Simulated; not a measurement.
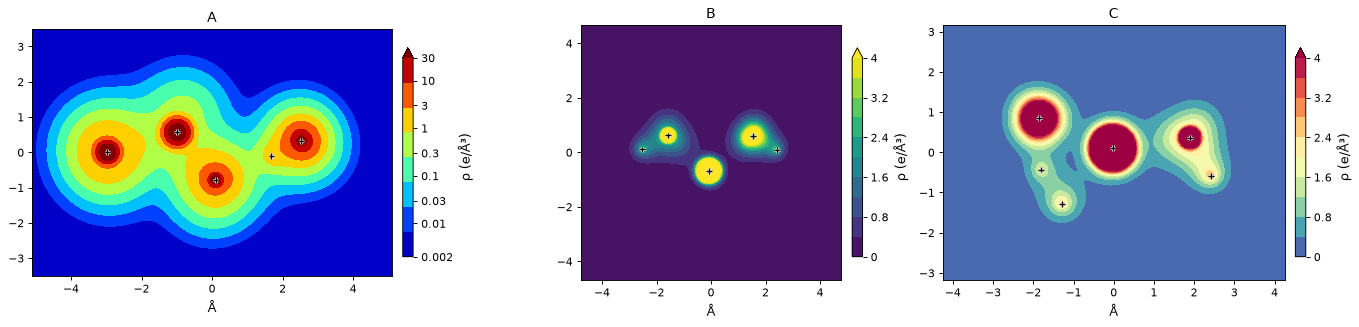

The electron density of 3 systems, each on a plane through atoms (crosses mark nuclei in the plane).

The calculation used an electronic-structure code, RKS PBE0-D4/def2-TZVPP.

System 1: ClH4NSi···HF, the plane of atoms Cl5, Si1 and N7. The product side of a reaction path; geometry: PBE0-D4/def2-TZVP; a saddle point, not a minimum.

```xyz
9

Si   -0.4453    0.9387   -0.1577
F    -0.6331   -2.5838   -0.0726
H    -0.8827    0.7355   -1.5516
H    -1.5326    0.8278    0.8330
Cl    0.3257    2.8411   -0.0211
H    -0.1253   -1.7879    0.0350
N     0.7197   -0.2937    0.2075
H     1.5030   -0.3695   -0.4297
H     1.0706   -0.3081    1.1573
```

System 2: C2H10AlN, the plane of atoms Al1, N6 and H13. The reactant side of a reaction path; geometry: PBE0-D4/def2-TZVP; a saddle point, not a minimum.

```yaml
atoms:
  - { symbol: Al, position_ang: [0.4127, 0.5088, -0.0147] }
  - { symbol: H, position_ang: [0.7834, 2.0036, 0.4625] }
  - { symbol: C, position_ang: [-0.2096, 0.2905, -1.8787] }
  - { symbol: C, position_ang: [1.4417, -0.9724, 0.7959] }
  - { symbol: H, position_ang: [-1.2312, 0.4474, 2.0077] }
  - { symbol: N, position_ang: [-1.3793, 0.3357, 1.0101] }
  - { symbol: H, position_ang: [0.6277, 0.3733, -2.5805] }
  - { symbol: H, position_ang: [-0.9369, 1.0531, -2.1797] }
  - { symbol: H, position_ang: [-0.6666, -0.6893, -2.0613] }
  - { symbol: H, position_ang: [1.5668, -0.8644, 1.8794] }
  - { symbol: H, position_ang: [2.4522, -1.0198, 0.3751] }
  - { symbol: H, position_ang: [0.9877, -1.9537, 0.6140] }
  - { symbol: H, position_ang: [-2.0310, 1.0540, 0.7119] }
  - { symbol: H, position_ang: [-1.8175, -0.5669, 0.8580] }
```

System 3: CH6OZn, the plane of atoms Zn1, C3 and H7. A transition-state structure; geometry: PBE0-D4/def2-TZVP.

```
atom    x (Å)    y (Å)    z (Å)
  Zn  -0.0561  -0.1388  -0.2109
   H   0.1357  -0.7692  -1.9623
   C  -0.4032   1.5128   0.7472
   H   0.3358  -1.5475  -1.3609
   O   0.3082  -2.0845  -0.2028
   H  -1.3323   1.4298   1.3153
   H  -0.4938   2.3520   0.0559
   H   0.4057   1.7271   1.4489
   H   1.1001  -2.4817   0.1698
```

Match each panel to its system.

Answer. Panel A is system 1, ClH4NSi···HF: the plane holds Si, F, Cl, H and N. N7···H6 (1.73 Å): the density falls to about 0.34 e/Å³ on the way: a closed-shell contact with the geometry of a hydrogen bond. Panel B is system 2, C2H10AlN: the plane holds Al, C, N and H. C–Al (1.98 Å): ρ at the midpoint is about 0.69 e/Å³. Panel C is system 3, CH6OZn: the plane holds Zn, H, C and O. C–Zn (1.94 Å): ρ is about 0.77 e/Å³ halfway.

Run times: 3 timed runs behind this (PBE0-D4/def2-TZVPP; inputs of 9 to 14 atoms) needed 1.6 to 2.9 s of wall time each, on 4 threads of Arm Neoverse V1 or Arm Neoverse V2. Launch command: `dft run in.yaml --threads 4 --pin off --events-out ev --progress --plain --max-ram 9574MiB`. The hosts were shared with other jobs. The program was a development build.
